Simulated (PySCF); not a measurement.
# CrO3 (SMILES [O]=[Cr](=[O])=[O]) at 6 levels

Wanted: a comparison of 6 runs (HF/STO-3G, HF/3-21G, B2PLYP/def2-SVP, wB97M-V/def2-SVP, B3LYP/6-31G*, SCS-MP2/def2-SVP) of CrO3. The job is set up through a Python script.

The results are computed with PySCF 2.14.0.

3 further runs of the same task are left out: 1 that didn't finish, 2 set aside as unsound or not needed.

### 1 The structure to begin with

CrO3 has 4 atoms, charge 0, and is taken as a singlet. As SMILES, `[O]=[Cr](=[O])=[O]`. One bond was lengthened or shortened from a relaxed shape.

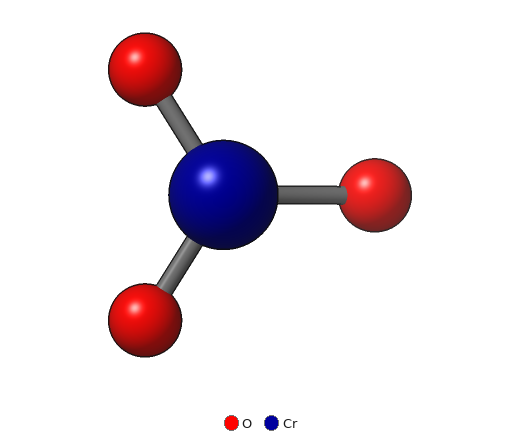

The structure, seen from a chosen angle (oxygen red, chromium blue).

### 2 The energy at HF/STO-3G (run 1)

job.py

```python
from pyscf import gto

system = gto.M(
    atom='O -1.343603 -0.701504 0.890987; Cr 0.035750 0.194420 0.166920; O 1.408990 -0.550380 0.205610; O -0.281060 0.940610 -1.169070',
    charge=0,
    verbose=3,
    basis='sto-3g',
    max_memory=1860,
)

hf = system.RHF()
hf.conv_tol = 1e-10
hf.kernel()
if not hf.converged:
    hf = hf.newton().run(hf.mo_coeff, hf.mo_occ)

e_final = hf.e_tot
print('E(%s) = %.9f' % ('HF', e_final))
```

Command:

```bash
OMP_NUM_THREADS=1 python job.py
```

Standard output:

```text
converged SCF energy = -1253.72320854199
E(HF) = -1253.723208542
```

Run time: 1 s. Hardware: 1 thread of Arm Neoverse V1, shared host; peak memory 0.12 GiB.

### 3 A single-point energy at HF/3-21G (run 2)

job.py

```python
from pyscf import gto

mol = gto.M(
    atom=[
    ('O', (-1.343603, -0.701504, 0.890987)),
    ('Cr', (0.035750, 0.194420, 0.166920)),
    ('O', (1.408990, -0.550380, 0.205610)),
    ('O', (-0.281060, 0.940610, -1.169070)),
],
    verbose=3,
    max_memory=1860,
    spin=0,
    basis='3-21g',
)

hf = mol.RHF()
hf.conv_tol = 1e-10
hf.kernel()
if not hf.converged:
    hf = hf.newton().run(hf.mo_coeff, hf.mo_occ)

e_tot = hf.e_tot
print(f'total energy: {e_tot:.8f} hartree')
```

Command:

```bash
OMP_NUM_THREADS=1 python job.py
```

Standard output:

```text
SCF not converged.
SCF energy = -1261.17422306836
converged SCF energy = -1261.17422306855
total energy: -1261.17422307 hartree
```

Run time: 1.5 s. Hardware: 1 thread of Arm Neoverse V1, shared host; peak memory 0.12 GiB.

Runs 3 to 4 aren't shown in full; the table further down has their settings and results.

### 4 The energy at B3LYP/6-31G(d) (spherical functions) (run 5)

job.py

```python
from pyscf import gto, dft

system = gto.M(
    atom='O -1.343603 -0.701504 0.890987; Cr 0.035750 0.194420 0.166920; O 1.408990 -0.550380 0.205610; O -0.281060 0.940610 -1.169070',
    verbose=4,
    basis='6-31g*',
    max_memory=1860,
    charge=0,
)

mf = dft.RKS(system)
mf.xc = 'b3lyp'
mf.grids.level = 5
mf.conv_tol = 1e-10
mf.kernel()
if not mf.converged:
    mf = mf.newton().run(mf.mo_coeff, mf.mo_occ)

energy = mf.e_tot
print('Final energy', energy)
```

Command:

```bash
OMP_NUM_THREADS=1 python job.py
```

Standard output:

```text
PySCF version 2.14.0

[... 92 lines left out ...]
converged SCF energy = -1270.00891047522
Final energy -1270.0089104752242
```

It took 20 s on 1 thread of Arm Neoverse V1, shared host; peak memory 0.38 GiB.

### 5 A single-point energy at SCS-MP2/def2-SVP (run 6)

input.py

```python
from pyscf import gto, scf, mp

molecule = gto.Mole()
molecule.atom = 'O -1.343603 -0.701504 0.890987; Cr 0.035750 0.194420 0.166920; O 1.408990 -0.550380 0.205610; O -0.281060 0.940610 -1.169070'
molecule.spin = 0
molecule.max_memory = 1860
molecule.basis = 'def2-svp'
molecule.verbose = 3
molecule.charge = 0
molecule.build()

mf = scf.RHF(molecule)
mf.conv_tol = 1e-10
mf.kernel()
if not mf.converged:
    mf = mf.newton().run(mf.mo_coeff, mf.mo_occ)

pt = mp.MP2(mf, frozen=8).run()
e_tot = mf.e_tot + 1.2 * pt.e_corr_os + pt.e_corr_ss / 3
print('E(%s) = %.9f' % ('SCS-MP2', e_tot))
```

Command:

```bash
OMP_NUM_THREADS=1 python input.py
```

Standard output:

```text
SCF not converged.
SCF energy = -1267.13010028471
converged SCF energy = -1267.13010026064
E(RMP2) = -1268.49498100731  E_corr = -1.36488074667477
E(SCS-RMP2) = -1268.39245727668  E_corr = -1.26235701603839
E(SCS-MP2) = -1268.392457277
```

Wall time 3.3 s (1 thread of Arm Neoverse V1, shared host); peak memory 0.16 GiB.

### 6 All runs side by side

| run | level | frozen core orbitals | integration grid | energy (Eh) | dipole moment (D) of the reference | HOMO energy (eV) | LUMO energy (eV) | wall time |
| --- | --- | --- | --- | --- | --- | --- | --- | --- |
| 1 | HF/STO-3G | – | – | -1253.723209 | 3.05 | -7.72 | 3.72 | 1 s |
| 2 | HF/3-21G | – | – | -1261.174223 | 3.48 | -12.09 | -1.65 | 1.5 s |
| 3 | B2PLYP/def2-SVP | 8 | 5 | -1269.431456 | 3.07 | -10.69 | -4.14 | 20 s |
| 4 | wB97M-V/def2-SVP | – | 5 | -1269.587299 | 3.05 | -11.28 | -3.28 | 90 s |
| 5 | B3LYP/6-31G* (spherical functions) | – | 5 | -1270.008910 | 3.09 | -8.37 | -5.62 | 20 s |
| 6 | SCS-MP2/def2-SVP | 8 | – | -1268.392457 | 3.34 | -12.96 | -2.29 | 3.3 s |

### 7 What came out

| quantity | value |
| --- | --- |
| run 6: total energy | -1268.39246 Eh |
| run 6: dipole moment (Hartree–Fock density) | 3.34 D |
| run 6: HOMO energy (Hartree–Fock orbitals) | -12.96 eV |
| run 6: LUMO energy (Hartree–Fock orbitals) | -2.29 eV |
| run 6: HOMO–LUMO gap (Hartree–Fock orbitals) | 10.67 eV |
| run 6: correlation energy (8 core orbitals frozen) | -1262.4 mEh |

What this shows: Over runs 1, 2, 3, 4, 5 the dipole moment (its size) runs from 3.05 D (HF/STO-3G) to 3.48 D (HF/3-21G). Over runs 1, 2, 3, 4, 5 the HOMO–LUMO gap runs from 2.75 eV (B3LYP/6-31G*) to 11.45 eV (HF/STO-3G). The two ends differ in method and basis. Totals of different functionals can't be ranked against each other. In run 1 the basis is minimal, so the values are rough. All runs together took 2.3 min, the longest 90 s.
